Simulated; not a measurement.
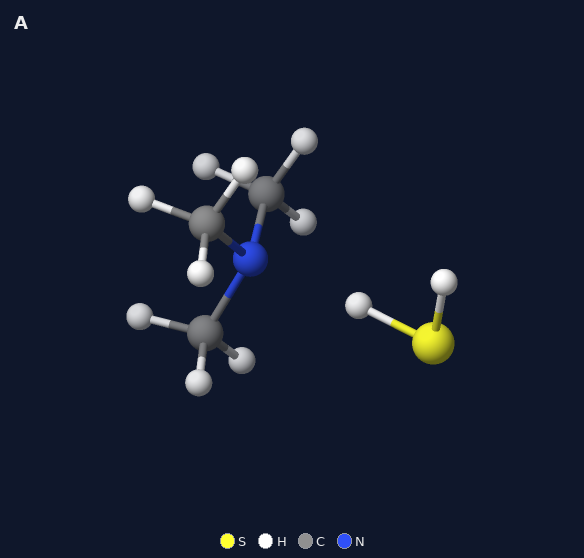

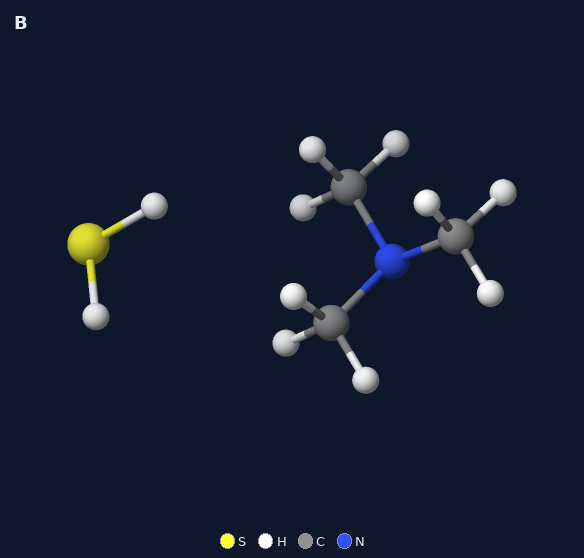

2 stationary structures of one formula. Geometries: PBE0-D4/def2-TZVP. Electronic energies: RHF-MP2 (frozen core)/def2-QZVPPD, without zero-point energy. No frequency run is at hand to confirm each as a minimum.

**How are they related?**

They are conformers of C3H11NS: `CN(C)C.S`.

**Which is lowest in energy, and by how much?**

A is lowest; B lies 18.2 kJ/mol above it.

Give E(B) − E(A) in kJ/mol at these levels too: ωB97M-V/def2-TZVPPD; RHF-MP2 (frozen core)/def2-QZVPPD; PBE-D4/def2-TZVPPD; RHF-CCSD(T) (frozen core)/def2-TZVPPD; B2PLYP (frozen core)/def2-TZVPPD; B3LYP-D4/def2-TZVPPD; revPBE-D4/def2-TZVPPD; PBE0-D4/def2-TZVP.

| level | E(B) − E(A) (kJ/mol) |
| --- | --- |
| ωB97M-V/def2-TZVPPD | +13.6 |
| RHF-MP2 (frozen core)/def2-QZVPPD | +18.2 |
| PBE-D4/def2-TZVPPD | +21.8 |
| RHF-CCSD(T) (frozen core)/def2-TZVPPD | +15.0 |
| B2PLYP (frozen core)/def2-TZVPPD | +15.3 |
| B3LYP-D4/def2-TZVPPD | +18.8 |
| revPBE-D4/def2-TZVPPD | +22.3 |
| PBE0-D4/def2-TZVP | +19.6 |

Time and hardware: 16 timed runs behind this (inputs of 16 atoms) took 2.9 to 27 s of wall time each (median 5.3 s), on one NVIDIA H100 GPU, with 2 threads (processor not recorded). Some GPUs were shared with other jobs. The program was a development build.
